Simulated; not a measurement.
**WS: magnetic states**

This session on WS sets out to relax the cell, then find which magnetic order is lowest, then follow the energy without spin against volume.

Method: DFT PBEsol, scalar-relativistic, plane waves, PAW.

**1. The structure to begin with**

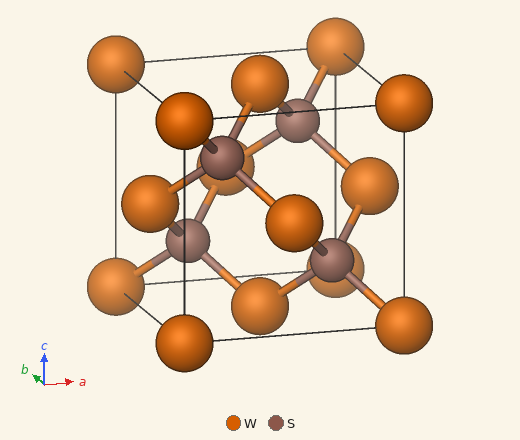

The starting structure, seen slightly off an axis (tungsten orange, sulfur brown). Atoms on the faces are drawn again on the opposite ones. The cell drawn here is the conventional one.

Coordinates:

```
CELL_PARAMETERS angstrom
0.00000 2.53564 2.53564
2.53564 0.00000 2.53564
2.53564 2.53564 0.00000
ATOMIC_POSITIONS crystal
W 0.00000 0.00000 0.00000
S 0.25000 0.25000 0.25000
```

The structure is invented: a known structure type filled with these elements, not a reported compound.

**2. Probe: one point at the start**

The input, input.yaml:

```yaml
crystal:
  lattice:
    - [0.0, 2.5356383981, 2.5356383981]
    - [2.5356383981, 0.0, 2.5356383981]
    - [2.5356383981, 2.5356383981, 0.0]
  atoms:
    - { symbol: W, position: [0.0, 0.0, 0.0], spin: 1.0 }
    - { symbol: S, position: [0.25, 0.25, 0.25] }
basis:
  ecutwfc: 420
kpoints:
  mp_grid: { grid: [6, 6, 6] }
hamiltonian:
  xc: pbesol
scf:
  occupations: { method: gaussian, width: 0.1 }
  lower_state_search: "off"
output:
  forces: true
  stress: true
  eigenvalues: true
  populations: true
magnetization:
  spin_polarized: true
```

Started as:

```bash
> dft run input.yaml --threads 1 --pin off --max-ram 2560MiB --backend cpu --events-out ev --progress --plain --runs-dir out
```

Output, shortened:

```text
[...]
SCF converged after 17 iterations
Magnetization: -0.0001 μB (10.0000 up, 10.0000 down)
Absolute magnetization: 0.0001 μB (∫|ρ↑−ρ↓|, with the PAW one-centre terms)
Spin contamination: 0.0000 ħ² per cell (⟨S²⟩ above its minimum at these occupations)
Per-site moments (μB) at R_I (Å): [(-3.059471883874497e-5, 0.9058199978709255), (-1.2826552782852339e-6, 0.9058199978709255)]
Free energy (F): -11140.314859 eV
[...]
E sigma→0 (E₀):  -11140.307826 eV
Entropy (-TS):   -0.014066 eV (-7.033 meV/atom)
Fermi energy:    15.505981 eV
[...]
--- Forces (eV/Å), atoms counted from 1 ---
  atom   1  W     -0.00000000     0.00000000     0.00000000
  atom   2  S     -0.00000000     0.00000000     0.00000000
[...]
--- Stress (GPa, compression-positive) ---
       27.594490       0.000000       0.000000
        0.000000      27.594490      -0.000000
        0.000000      -0.000000      27.594490
  P = ⅓ Tr σ = 27.5945 GPa (275.945 kbar)
--- Band table (eV; the first three rows and the last of 32) ---
  k-point 0 ↑: bands = ["-58.0633", "-22.4841", "-22.4841", "-22.4841", "-0.8164", "8.8998", "8.8998", "8.8998", "14.7003", "14.7003", "16.8297", "21.0423", "21.0423", "21.0423", "24.9554"]
[...]
--- Löwdin populations: 2 sites ---
  site symbol       q [e]    m [muB]
     0      W     14.0006    -0.0001
     1      S      5.6985     0.0000
  spilling = 0.015043 (of n_electrons = 20.000000)
```

Run time: 4.2 s. Hardware: 1 thread of Intel Xeon at 2.70GHz, shared host; peak memory 0.32 GiB.

Site by site:

```
atom  Löwdin electrons
  W1             14.00
  S2              5.70
```

The Löwdin counts miss 0.30 of the 20 electrons, which the atomic orbitals do not span, so they are no charges.

The probe gives pressure 27.6 GPa, largest force 0.00 eV/Å, gap on this mesh none (metal). With stress or forces this large, a rough relaxation on a coarse mesh goes ahead of the careful one.

**3. A loose first relaxation**

The input, input.yaml:

```yaml
crystal:
  lattice:
    - [0.0, 2.5356383981, 2.5356383981]
    - [2.5356383981, 0.0, 2.5356383981]
    - [2.5356383981, 2.5356383981, 0.0]
  atoms:
    - { symbol: W, position: [0.0, 0.0, 0.0] }
    - { symbol: S, position: [0.25, 0.25, 0.25] }
basis:
  ecutwfc: 420
kpoints:
  mp_grid: { grid: [6, 6, 6] }
hamiltonian:
  xc: pbesol
scf:
  occupations: { method: gaussian, width: 0.1 }
output:
  forces: true
  stress: true
  eigenvalues: true
relax:
  adjacent_minimum: "off"
  f_tol: 0.05
  max_steps: 80
  cell: { stress_tol: 0.5 }
```

Started as:

```bash
> dft run input.yaml --threads 1 --pin off --max-ram 2560MiB --backend cpu --events-out ev --progress --plain --runs-dir out
```

Output:

```text
Warning: RAYON_NUM_THREADS=1 ignored (pool sized by the plan → 1); use --threads N
Engine: dft, x86_64-unknown-linux-gnu
Pseudopotentials: kind: paw
Pseudopotential: W, paw, valence charge 14, recommended cutoff 420 eV (normal), W.paw
Pseudopotential: S, paw, valence charge 6, recommended cutoff 420 eV (normal), S.paw
Functional definition: PBEsol
  exchange = pbesol_x
  correlation = pbesol_c
Crystal: 2 atoms, lattice volume = 32.606 Å³
Basis set: ecut = 420 eV, 609 PW (Γ), exchange–correlation on 48×48×48 points (8 copies of the dense FFT grid, shifted against one another)
Bands: 14, of which v1, the nominal top of the filled ones, is band 10 counted from 1 (9 counted from 0)
Symmetry: 24 space group operations
Space group: F-43m (ITA 216), of the structure as read, at distance tolerance 3.2e-5 Å
k-points: 16 of 216 (time reversal used)
Non-local potential: W, projectors of the file, l = 0: 3, l = 1: 2, l = 2: 2, l = 3: 1
Non-local potential: S, projectors of the file, l = 0: 2, l = 1: 2, l = 2: 2
PAW form: soft (Blöchl's): semilocal exchange-correlation on the pseudo side does not see the compensation charge
PAW frozen core: W, regenerated for the run's functional, and the local potential with it (the file was generated under x = pbe(κ = 0.804, μ = 0.2195149727645171), c = pbe(β = 0.06672455060314922))
PAW frozen core: S, regenerated for the run's functional, and the local potential with it (the file was generated under x = pbe(κ = 0.804, μ = 0.2195149727645171), c = pbe(β = 0.06672455060314922))
PAW one-centre angular grid: W, 590 points (default); XC on 64 Gauss nodes
PAW one-centre angular grid: S, 110 points (default); XC on 64 Gauss nodes
Initial density: superposition of atomic densities (neutral atoms: chi_scale 0, normalization atom), corrected by the library's trained network
Initial wavefunctions: pseudopotential atomic-orbital guess
Functional: x = pbesol(κ = 0.804, μ = 0.12345679012345678), c = pbesol(β = 0.046)
SCF iter   1: F=—  HF=-11140.318363 eV  |F-HF|=—  |Δ(HF+E_count)|=         —  Δρ=1.27e-2  dr2=2.72e-2  ethr=1.77e-3  ⟨swp⟩=5.1  Hψ=1336  notcnv=0
preconditioner: auto → Kerker (q_TF=auto, 2.515 Å⁻¹)  [metal: Δε(μ)=0.073 eV  Ē_g=9.686 eV  σ=0.100 eV  W_gap=0.38  n_scr=14 (ndim 8)  ℏωp=22.5 eV  f_vac=0.001  D(μ)=2.90/eV (n_scr^D=26)]
SCF iter   2: F=—  HF=-11140.314533 eV  |F-HF|=—  |Δ(HF+E_count)|=   3.83e-3  Δρ=7.11e-3  dr2=6.80e-3  ethr=1.36e-4  ⟨swp⟩=1.0  Hψ=352  notcnv=0
SCF iter   3: F=—  HF=-11140.314773 eV  |F-HF|=—  |Δ(HF+E_count)|=   2.40e-4  Δρ=1.01e-3  dr2=2.04e-4  ethr=3.40e-5  ⟨swp⟩=1.6  Hψ=272  notcnv=0
SCF iter   4: F=—  HF=-11140.314863 eV  |F-HF|=—  |Δ(HF+E_count)|=   9.08e-5  Δρ=2.43e-4  dr2=2.06e-5  ethr=1.02e-6  ⟨swp⟩=2.2  Hψ=305  notcnv=0
SCF iter   5: F=—  HF=-11140.314859 eV  |F-HF|=—  |Δ(HF+E_count)|=   4.38e-6  Δρ=5.27e-5  dr2=1.19e-6  ethr=1.03e-7  ⟨swp⟩=2.2  Hψ=307  notcnv=0
SCF iter   6: F=-11140.314859 eV  HF=-11140.314859 eV  |F-HF|=9.11e-9  |Δ(HF+E_count)|=   6.64e-8  Δρ=1.05e-5  dr2=2.31e-8  ethr=5.00e-10  ⟨swp⟩=6.0  Hψ=1080  notcnv=0
SCF 1 converged in 6 iterations: F = -11140.314859 eV  dr2 = 2.31e-8
relax step   1: F+E_penalty+E_count = -11140.31485901 eV  Δ(F+E_penalty+E_count) = +0.000e0 eV  max|allowed force component| = 5.320e-17 eV/Å  Δτ_max = 0.0000 Å  P = +27.595 GPa  Ω = 32.606 Å³  (6 SCF iters, dr2 threshold 1.00e-7 eV, accepted)
Crystal: 2 atoms, lattice volume = 37.240 Å³
Basis set: ecut = 420 eV, 725 PW (Γ), exchange–correlation on 48×48×48 points (8 copies of the dense FFT grid, shifted against one another)
Initial density: handed on by an earlier stage of this run
Initial wavefunctions: those handed on with the density
iter 1 solved again at ethr=2.72e-4 eV; its pass at ethr=3.10e-3 eV (dr2=5.45e-2 eV) is discarded
SCF iter   1: F=—  HF=-11140.657085 eV  |F-HF|=—  |Δ(HF+E_count)|=         —  Δρ=1.00e-2  dr2=5.34e-2  ethr=2.72e-4  ⟨swp⟩=1.0  Hψ=1492  notcnv=0
preconditioner: auto → Kerker (q_TF=auto, 2.460 Å⁻¹)  [metal: Δε(μ)=0.054 eV  Ē_g=8.765 eV  σ=0.100 eV  W_gap=0.29  n_scr=14 (ndim 8)  ℏωp=21.1 eV  f_vac=0.000  D(μ)=2.81/eV (n_scr^D=26)]
SCF iter   2: F=—  HF=-11140.645234 eV  |F-HF|=—  |Δ(HF+E_count)|=   1.19e-2  Δρ=6.09e-3  dr2=2.15e-2  ethr=2.67e-4  ⟨swp⟩=1.0  Hψ=224  notcnv=0
SCF iter   3: F=—  HF=-11140.637833 eV  |F-HF|=—  |Δ(HF+E_count)|=   7.40e-3  Δρ=1.22e-3  dr2=7.21e-4  ethr=1.07e-4  ⟨swp⟩=2.0  Hψ=298  notcnv=0
SCF iter   4: F=—  HF=-11140.637943 eV  |F-HF|=—  |Δ(HF+E_count)|=   1.10e-4  Δρ=4.87e-4  dr2=1.08e-4  ethr=3.61e-6  ⟨swp⟩=2.2  Hψ=326  notcnv=0
SCF iter   5: F=—  HF=-11140.637968 eV  |F-HF|=—  |Δ(HF+E_count)|=   2.48e-5  Δρ=1.40e-4  dr2=7.24e-6  ethr=5.40e-7  ⟨swp⟩=2.4  Hψ=297  notcnv=0
SCF iter   6: F=—  HF=-11140.637973 eV  |F-HF|=—  |Δ(HF+E_count)|=   5.40e-6  Δρ=2.93e-5  dr2=4.50e-7  ethr=3.62e-8  ⟨swp⟩=2.1  Hψ=302  notcnv=0
SCF iter   7: F=-11140.637973 eV  HF=-11140.637973 eV  |F-HF|=4.78e-10  |Δ(HF+E_count)|=   1.45e-7  Δρ=6.89e-6  dr2=2.34e-8  ethr=1.00e-9  ⟨swp⟩=5.4  Hψ=1003  notcnv=0
SCF 2 converged in 7 iterations: F = -11140.637973 eV  dr2 = 2.34e-8
relax step   2: F+E_penalty+E_count = -11140.63797336 eV  Δ(F+E_penalty+E_count) = -3.231e-1 eV  max|allowed force component| = 7.691e-17 eV/Å  Δτ_max = 0.0000 Å  P = -1.872 GPa  Ω = 37.240 Å³  energy of the carried Pulay correction = -1.132e-3 eV  (7 SCF iters, dr2 threshold 2.00e-7 eV, accepted)
Crystal: 2 atoms, lattice volume = 36.907 Å³
iter 1 solved again at ethr=1.06e-6 eV; its pass at ethr=3.10e-3 eV (dr2=2.11e-4 eV) is discarded
SCF iter   1: F=—  HF=-11140.640442 eV  |F-HF|=—  |Δ(HF+E_count)|=         —  Δρ=6.12e-4  dr2=1.82e-4  ethr=1.06e-6  ⟨swp⟩=2.0  Hψ=1402  notcnv=0
preconditioner: auto → Kerker (q_TF=auto, 2.463 Å⁻¹)  [metal: Δε(μ)=0.049 eV  Ē_g=8.852 eV  σ=0.100 eV  W_gap=0.26  n_scr=14 (ndim 8)  ℏωp=21.2 eV  f_vac=0.000  D(μ)=2.87/eV (n_scr^D=26)]
SCF iter   2: F=—  HF=-11140.640405 eV  |F-HF|=—  |Δ(HF+E_count)|=   3.67e-5  Δρ=3.66e-4  dr2=7.08e-5  ethr=9.12e-7  ⟨swp⟩=1.0  Hψ=224  notcnv=0
SCF iter   3: F=—  HF=-11140.640379 eV  |F-HF|=—  |Δ(HF+E_count)|=   2.62e-5  Δρ=7.78e-5  dr2=3.46e-6  ethr=3.54e-7  ⟨swp⟩=2.2  Hψ=307  notcnv=0
SCF iter   4: F=—  HF=-11140.640379 eV  |F-HF|=—  |Δ(HF+E_count)|=   3.06e-7  Δρ=3.09e-5  dr2=4.09e-7  ethr=1.73e-8  ⟨swp⟩=2.4  Hψ=333  notcnv=0
SCF iter   5: F=-11140.640379 eV  HF=-11140.640379 eV  |F-HF|=9.38e-9  |Δ(HF+E_count)|=   8.84e-8  Δρ=9.62e-6  dr2=3.23e-8  ethr=1.00e-9  ⟨swp⟩=5.0  Hψ=812  notcnv=0
SCF 3 converged in 5 iterations: F = -11140.640379 eV  dr2 = 3.23e-8
relax step   3: F+E_penalty+E_count = -11140.64037866 eV  Δ(F+E_penalty+E_count) = -2.405e-3 eV  max|allowed force component| = 7.691e-17 eV/Å  Δτ_max = 0.0000 Å  P = -0.355 GPa  Ω = 36.907 Å³  energy of the carried Pulay correction = -1.056e-3 eV  (5 SCF iters, dr2 threshold 2.00e-7 eV, accepted)
Basis set: ecut = 420 eV, 725 PW (Γ), exchange–correlation on 50×50×50 points (8 copies of the dense FFT grid, shifted against one another)
Initial wavefunctions: pseudopotential atomic-orbital guess (no wavefunctions were taken with the density)
iter 1 solved again at ethr=2.48e-8 eV; its pass at ethr=3.10e-3 eV (dr2=4.95e-6 eV) is discarded
SCF iter   1: F=—  HF=-11140.641620 eV  |F-HF|=—  |Δ(HF+E_count)|=         —  Δρ=3.00e-4  dr2=1.91e-6  ethr=2.48e-8  ⟨swp⟩=3.1  Hψ=1968  notcnv=0
preconditioner: auto → Kerker (q_TF=auto, 2.463 Å⁻¹)  [metal: Δε(μ)=0.049 eV  Ē_g=8.850 eV  σ=0.100 eV  W_gap=0.26  n_scr=14 (ndim 8)  ℏωp=21.2 eV  f_vac=0.000  D(μ)=2.87/eV (n_scr^D=26)]
SCF iter   2: F=—  HF=-11140.641642 eV  |F-HF|=—  |Δ(HF+E_count)|=   2.27e-5  Δρ=1.54e-4  dr2=5.10e-7  ethr=9.57e-9  ⟨swp⟩=1.0  Hψ=224  notcnv=0
SCF iter   3: F=—  HF=-11140.641654 eV  |F-HF|=—  |Δ(HF+E_count)|=   1.14e-5  Δρ=3.93e-6  dr2=3.66e-9  ethr=2.55e-9  ⟨swp⟩=2.0  Hψ=385  notcnv=0
SCF iter   4: F=-11140.641654 eV  HF=-11140.641654 eV  |F-HF|=6.28e-10  |Δ(HF+E_count)|=  4.95e-10  Δρ=1.49e-6  dr2=6.35e-10  ethr=1.00e-11  ⟨swp⟩=4.9  Hψ=786  notcnv=0
SCF 4 converged in 4 iterations: F = -11140.641654 eV  dr2 = 6.35e-10
relax step   4: F+E_penalty+E_count = -11140.64165370 eV  Δ(F+E_penalty+E_count) = -1.275e-3 eV  max|allowed force component| = 6.881e-17 eV/Å  Δτ_max = 0.0000 Å  P = -0.336 GPa  Ω = 36.907 Å³  stress off target by 3.36e-1 GPa  SCF on the basis re-selected at this cell (its energy is not comparable with the rows above)  (4 SCF iters)
basis re-selected at this cell: Δ(F+E_penalty+E_count) = -1.275e-3 eV, ΔP = +0.019 GPa vs the last step (what re-selecting the basis moved, of the pressure what is left beyond the Pulay correction that the steps carried, after the strain that the cell walked since its last selection, with what the two solves' SCF thresholds leave and, on support functions, any second-order correction that the steps lacked; it is no measure of the basis error at this ecutwfc). The dense FFT grid was sized anew with the basis: this SCF ran on 25×25×25 points, the steps before it on 24×24×24, so part of this shift can come from that change (see relax.cell in the input reference). This SCF's stress stands 3.36e-1 GPa from its target on what of the cell is left free (relax.cell.stress_tol is 5.00e-1 GPa) and its largest allowed force component is 6.88e-17 eV/Å (relax.f_tol is 5.00e-2 eV/Å): within both
SCF converged after 4 iterations
Free energy (F): -11140.641654 eV
Harris-Foulkes:  -11140.641654 eV  (|F-HF|=6.28e-10)
Internal energy: -11140.627323 eV  (E = F + TS)
E sigma→0 (E₀):  -11140.634488 eV
Entropy (-TS):   -0.014331 eV (-7.166 meV/atom)
Fermi energy:    13.333047 eV
--- Per-component energies (eV) ---
  E_band       = -178.945762
  E_kinetic    = 563.114632
  E_local      = -1128.565493  (includes V_loc(G=0)·N_el)
  E_nonlocal   = 33.608273
  E_hartree    = 406.427643
  E_xc         = -361.391096
  E_vxc        = -326.216150  (∫ρ·V_xc dr)
  E_paw        = -9021.531680  (= ΣΔE_a)
  E_vpaw       = -133.742056  (= ΣTr[D̂ρ^β])
  E_aug_tail   = -0.000060  (compensation charges beyond the density's cutoff)
  E_ewald      = -1632.573282
  E_core_change = 0.283741  (= ΣΔE_core)
  E_smearing   = -0.014331  (= −TS)
  E_closure    = 0.000000  (closes the sum)
  Σ components = -11140.641654   (vs F -11140.641654, Δ=0.00e0)
--- Forces (eV/Å), atoms counted from 1 ---
  atom   1  W     -0.00000000     0.00000000     0.00000000
  atom   2  S     -0.00000000     0.00000000     0.00000000
  max |Σ_I F_I| component: 2.05e-16 eV/Å
--- Stress (GPa, compression-positive) ---
       -0.335929       0.000000       0.000000
        0.000000      -0.335929       0.000000
        0.000000       0.000000      -0.335929
  P = ⅓ Tr σ = -0.3359 GPa (-3.359 kbar)
--- Band table (eV; the first three rows and the last of 16) ---
  k-point 0: bands = ["-60.4928", "-24.8234", "-24.8234", "-24.8234", "-2.3789", "7.2526", "7.2526", "7.2526", "12.6894", "12.6894", "14.1763", "18.3263", "18.3263", "18.3263"]
  k-point 1: bands = ["-60.4921", "-24.8485", "-24.8271", "-24.8271", "-2.1249", "6.8884", "7.3992", "7.3992", "12.5601", "12.5601", "15.1873", "17.3270", "18.3703", "18.3703"]
  k-point 2: bands = ["-60.4909", "-24.8982", "-24.8344", "-24.8344", "-1.5978", "6.5107", "7.6471", "7.6471", "12.7540", "12.7540", "14.4230", "17.0038", "17.1011", "17.1011"]
  k-point 15: bands = ["-60.4894", "-24.9107", "-24.8713", "-24.8592", "-0.9600", "6.3446", "7.7708", "8.7237", "11.0137", "12.4968", "13.8669", "14.9410", "16.1890", "21.2123"]
--- Relaxed structure (3 steps of the walk, 3 accepted, 1 SCFs on fresh bases) ---
  F+E_penalty+E_count = -11140.64165370 eV   max|allowed force component| = 6.881e-17 eV/Å   (the final SCF, on the basis selected at the relaxed cell)
  cell:  # Å, volume = 36.9069 Å³
    - [1.7324264911845e-33, 2.6425652740232297, 2.6425652740232297]
    - [2.6425652740232297, -7.13352084605383e-34, 2.6425652740232297]
    - [2.6425652740232297, 2.6425652740232297, -4.0762976263164714e-33]
  atoms:
    - { symbol: W, position: [2.278633198444664e-34, -4.050903463901624e-34, -3.038177597926218e-34] }
    - { symbol: S, position: [0.25, 0.25, 0.25] }
```

Wall time 5.8 s (1 thread of Intel Xeon at 2.70GHz, shared host); peak memory 0.32 GiB.

Step by step:

| step | E - E(step 1) (eV/cell) | largest force component (eV/Å) | pressure (GPa) | volume (Å³) |
| --- | --- | --- | --- | --- |
| 1 | 0.0000 | 0.0000 | 27.59 | 32.61 |
| 2 | -0.3231 | 0.0000 | -1.87 | 37.24 |
| 3 | -0.3255 | 0.0000 | -0.36 | 36.91 |
| 4 | -0.3268 | 0.0000 | -0.34 | 36.91 |

Step 1 is the start. Step 4 repeats the geometry before it on a plane-wave basis chosen anew for that cell, so its energy need not be comparable with the rows above.

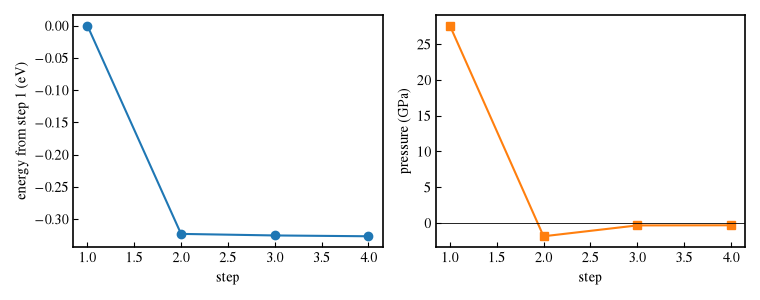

Energy and pressure along the relaxation.

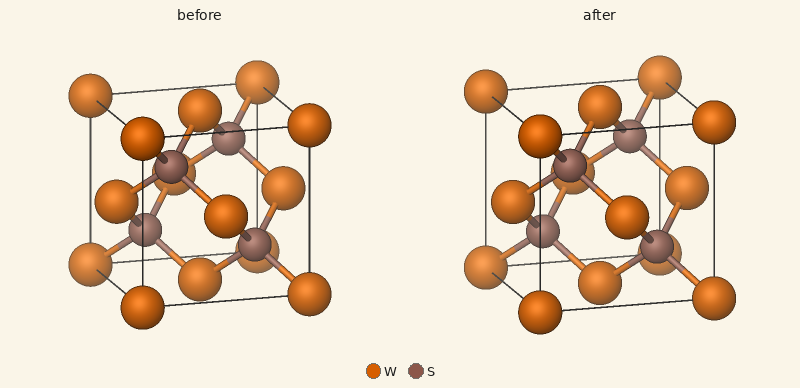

The structure before (left) and after (right) the relaxation, drawn at the same scale.

Lengths and angles in the start's conventional setting:

|  | before | after | change |
| --- | --- | --- | --- |
| a (Å) | 5.071 | 5.285 | +4.2 % |
| b (Å) | 5.071 | 5.285 | +4.2 % |
| c (Å) | 5.071 | 5.285 | +4.2 % |
| volume (Å³/atom) | 16.30 | 18.45 | +13.2 % |
| shortest distance (Å) | 2.196 | 2.289 | +4.2 % |
| space group (0.01 Å) | F-43m | F-43m | same |

Forces and stress were held to the start's 24 operations: a distortion of lower symmetry was not tested.

[end of part 1 of 3]
